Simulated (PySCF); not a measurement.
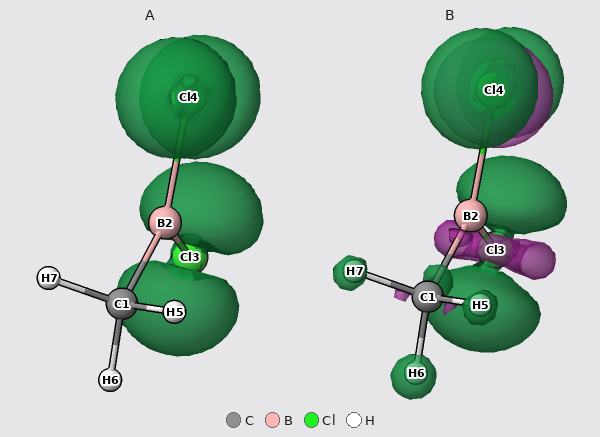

Figure. CH3BCl2, SMILES `CB(Cl)Cl`. The Fukui function f⁻ from two separate SCF calculations and the density of the HOMO, at ±0.04 e/Å³ (green positive, purple negative).

Method: B3LYP/def2-SVPD; geometry: GFN2-xTB; program: PySCF. No frequency check shows the geometry to be a minimum. GFN2-xTB bond lengths at metals and heavier atoms can be off by up to 0.1 Å and shapes distorted, which carries into these values.

Input script:

```python
import numpy as np
from pyscf import gto, scf, dft
from pyscf.scf import atom_ks, atom_hf
from scipy.linalg import block_diag

def solve(mol, dm0=None, hcore=None):
    mf = (dft.UKS if mol.spin else dft.RKS)(mol, xc='b3lyp')
    mf.grids.level = 3
    mf = mf.density_fit(auxbasis='def2-universal-jkfit')
    mf.conv_tol, mf.max_cycle = 1e-8, 80
    if hcore is not None:
        mf.get_hcore = lambda *args: hcore
    mf.kernel(dm0)
    if not mf.converged:
        mf = mf.newton().run(mf.mo_coeff, mf.mo_occ, max_cycle=30)
    assert mf.converged, 'SCF not converged'
    return mf

mol = gto.M(atom='''
C     -0.02944     1.88565     0.00034
B      0.00149     0.30516     0.00034
Cl     1.48406    -0.56253    -0.00005
Cl    -1.46422    -0.59631    -0.00002
H     -0.55953     2.26571    -0.87295
H      0.96234     2.32867     0.00608
H     -0.57087     2.26621     0.86429
''', basis='def2-svpd', charge=0, spin=0, verbose=4)
mf = solve(mol)
out = dict(e0=mf.e_tot, dm0=mf.make_rdm1(), c=mf.mo_coeff, occ=mf.mo_occ, eps=mf.mo_energy)
for name, dq, spin in [('cation', 1, 1)]:
    ion = mol.copy().set(charge=mol.charge + dq, spin=spin).build()
    mi = solve(ion)
    if spin and dq > 0 and mol.nao < 130:
        c, _, stable, _ = mi.stability(return_status=True)
        if not stable:
            mi = solve(ion, mi.make_rdm1(c, mi.mo_occ))
    print(name, 'vertical energy change / eV', (mi.e_tot - mf.e_tot) * 27.211386)
    out.update({'e_' + name: mi.e_tot, 'dm_' + name: mi.make_rdm1(), 's2_' + name: mi.spin_square()[0], 'eps_' + name: mi.mo_energy, 'occ_' + name: mi.mo_occ})
# spherically averaged free atoms, for the promolecule
atm = atom_ks.get_atm_nrks(mol, xc='b3lyp')
pro = block_diag(*[(atm[a[0]][2] * atm[a[0]][3]) @ atm[a[0]][2].T for a in mol._atom])
np.savez('result.npz', pro=pro, **out)
```

Command:

```sh
OMP_NUM_THREADS=1 python input.py
```

The run took 2.7 min on 1 thread of Arm Neoverse V1 (shared host), peak memory 0.58 GiB.

Partitions, critical points and surface values were worked out afterwards from this run's density.

**Which panel is which, and how good is the frozen-orbital picture?**

B is f⁻ (it has negative regions), A the HOMO density. The HOMO lies on Cl3 (48 %) and Cl4 (45 %); f⁻ (Hirshfeld-condensed) is largest on Cl3 (0.40) and Cl4 (0.38); the vertical ionisation energy is 11.28 eV. Relaxation shifts 14 % of the electron between atoms. The orbital energy is −8.76 eV.
